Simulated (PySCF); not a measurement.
Input

```
{"job": {"kind": "nmr", "xc": "PBE0", "basis": "pcSseg-1"}, "charge": 0, "multiplicity": 1}
Si     3.037699    -0.714932     0.010264
S      1.680954     0.406964     1.244034
Si    -0.158452    -0.507518     0.567624
C     -1.516580     0.779263     0.571999
Si    -3.052258     0.135526    -0.319984
Si    -0.936443     2.417309    -0.179476
H      2.826604    -2.183180     0.188858
H      4.410560    -0.344403     0.455265
H      2.857730    -0.375614    -1.431840
H      0.059612    -1.012434    -0.824950
H     -0.508628    -1.662883     1.445436
H     -1.799894     0.969793     1.623593
H     -3.316858    -1.293523     0.038831
H     -2.841092     0.216134    -1.797875
H     -4.246191     0.954645     0.046392
H     -2.130882     3.235844    -0.562530
H     -0.115048     3.195761     0.791005
H     -0.142035     2.144038    -1.415028
```

Run with:

```sh
OMP_NUM_THREADS=1 python probes_run.py task.json out
```

Geometry: PBE0-D3(BJ)/def2-SVP.

The calculation used PySCF 2.14.0, PBE0/pcSseg-1, SCF density, gas phase, non-relativistic.

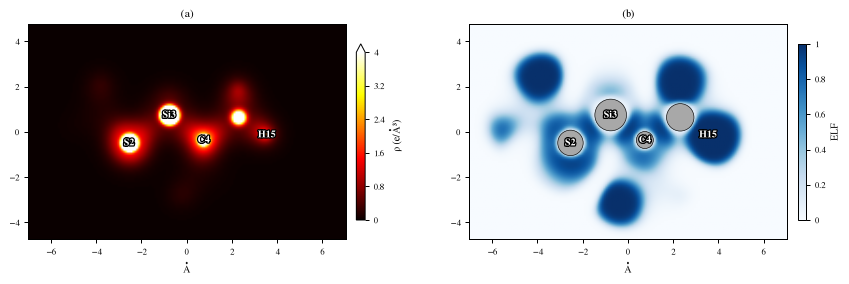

CH$_{12}$SSi$_{4}$ (SMILES [SiH3]S[SiH2]C([SiH3])[SiH3]). (a) electron density; (b) ELF on the plane of atoms S2, Si3 and C4. Grey discs cover the atomic cores in the ELF map.

Describe what can be read from this map.

The plane passes through S, Si, C and H nuclei. C–Si (1.87 Å): ρ is about 0.92 e/Å³ halfway; the ELF peaks at about 0.95 between the atoms; a shared electron pair. Si–S (2.16 Å): ρ is about 0.8 e/Å³ halfway; the ELF peaks at about 0.90 between the atoms (localised, covalent bonding). The ELF also peaks beside S2, away from the bonds: lone-pair regions.

The PBE0/pcSseg-1 NMR shielding run behind this (18 atoms in its input) needed 43 s on one thread of Arm Neoverse V1, with a peak memory of 1.1 GiB. The host was shared with other jobs.
